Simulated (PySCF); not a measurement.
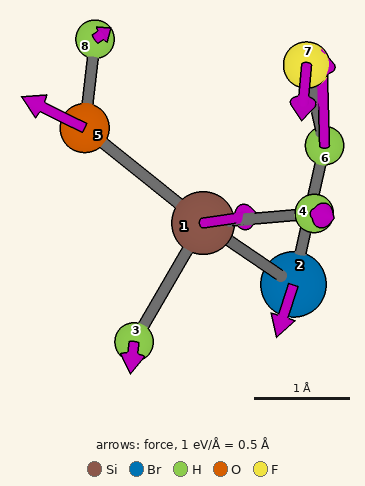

Starting geometry of SiH₄OBrF (coarse preliminary run) with the computed forces as purple arrows. A ball-and-stick model, seen from a free direction.

The reaction that was planned forms Si1–F7, Br2–H6 and breaks Si1–Br2, H6–F7 (atoms numbered from 1 in input order).

The calculation used RKS PBE0-D4/def2-SVP, partitioned rational-function steps on a Bofill-updated Hessian (PySCF 2.14.0). 

Question: What follows when this structure is relaxed?

Answer: It isn't relaxed: the largest force vector, on H6, is 2.53 eV/Å. The final displacements have little in common with the starting forces (cosine between the two patterns 0.17). The atom that moves furthest after the best rigid fit is Br2 (0.70 Å). Largest moves by element: Br 0.70 Å, F 0.61 Å, H 0.55 Å, O 0.31 Å, Si 0.19 Å. Among the contacts that change: Si1–F7 2.188 → 1.946 Å, Br2–H6 1.559 → 1.782 Å, H6–F7 1.280 → 1.062 Å, Si1–Br2 2.562 → 2.643 Å. Among the angles between lasting bonds that change: Br2–Si1–O5 114.1° → 147.8°, H4–Si1–O5 127.8° → 113.6°, Br2–Si1–H4 103.6° → 92.0°. Among other motions, groups turn about Si1–Br2 by about 25°. After 19 geometry steps the energy has fallen by 10.4 kcal/mol. Cost: 2.5 min on 4 threads of Arm Neoverse V1 (shared host).
